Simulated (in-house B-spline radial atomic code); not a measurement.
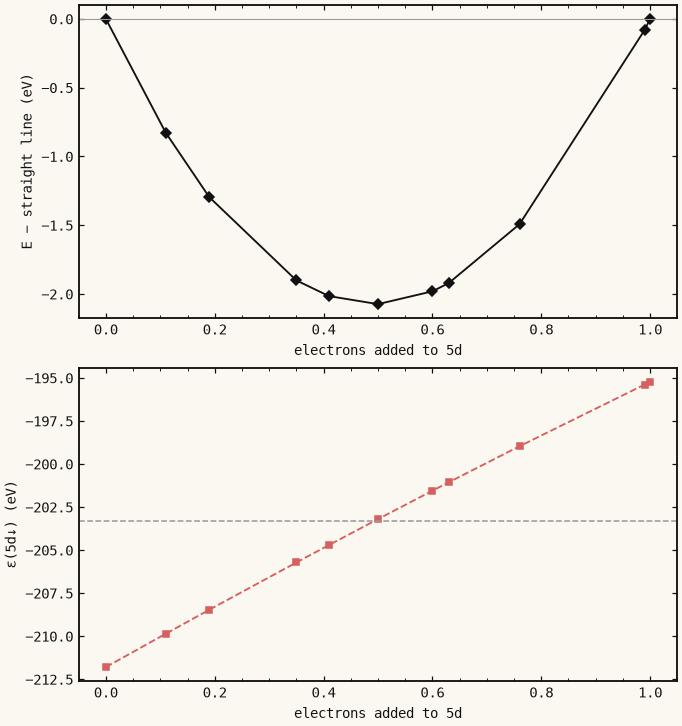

Method: scalar-relativistic (spin-free one-electron X2C) TPSSh, spin-polarised, spherical fractional occupations, Fermi nucleus, basis-set limit; computed with an in-house B-spline radial code. The occupation of the 5d shell is varied from Sg⁺ ([Xe] 4f14 5d9 5f14 6s2 6p6 6d4 7s2 (high spin)) to Sg ([Rn] 5f14 6d4 7s2 (high spin)), with spherical fractional occupations. The plot shows the total energy less the straight line between the end points, and the eigenvalue of 5d↓ (the dashed line is minus the energy to take the whole electron out).

What does the shape say about the method?

Answer. The curve is convex (below the straight line), with the largest deviation among the points computed, −2.07 eV, at 0.5. The end points differ by 203.3 eV, the energy to take the electron out. The eigenvalue, which is the slope of the energy (Janak's theorem), moves from −211.8 eV at 0 to −195.2 eV at 1; for a straight line it would stay constant, and a parabola would sag by an eighth of this change, scaled to a whole electron, 2.07 eV. Convexity is the mark of the delocalisation error, which puts fractional charges too low; for p, d and f shells the spherical spreading of the fraction adds to it. The shell lies under occupied ones, so the straight line is a guide here rather than an exact condition. Exact exchange at spherical fractional occupations leaves self-interaction in partly filled shells, which adds to the curvature.

Run times: 11 timed runs behind this took 0.58 to 0.62 s of wall time each (median 0.61 s), on one thread (processor not recorded).
